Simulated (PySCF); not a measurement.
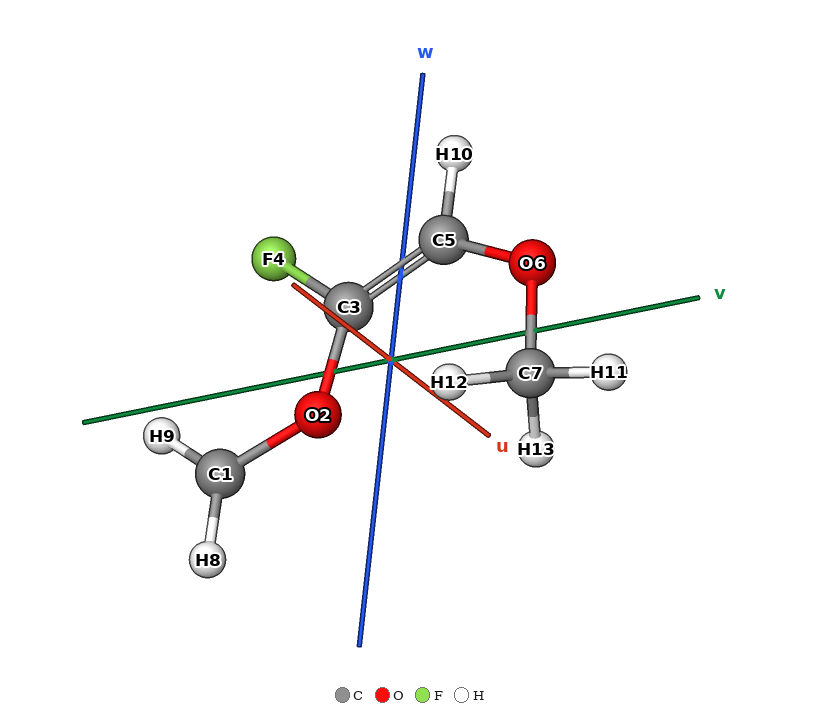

The lines u, v and w are the principal axes of the g tensor. The species is neutral and a spin doublet. The computed structure is the end point of a GFN2-xTB optimisation. No frequency run is at hand to confirm it as a minimum. Properties computed with UKS B3LYP, pcH-1 on C F H O, non-relativistic, mean-field spin-orbit, GIAO (PySCF 2.14.0).

**Along which axis does g lie farthest from the free-electron value?**

Along w (nearly parallel to the O6–C7 bond): the shift is 1878 ppm.

Give the principal values and shifts.

```json
{"axis": "u", "g": "2.00212", "shift (ppm)": "−194"}
{"axis": "v", "g": "2.00331", "shift (ppm)": "989"}
{"axis": "w", "g": "2.00420", "shift (ppm)": "1878"}
```

The PySCF run behind this (13 atoms in its input) took 69 s on one thread of Arm Neoverse N1, with a peak memory of 0.91 GiB. The host was shared, so the time is rough.
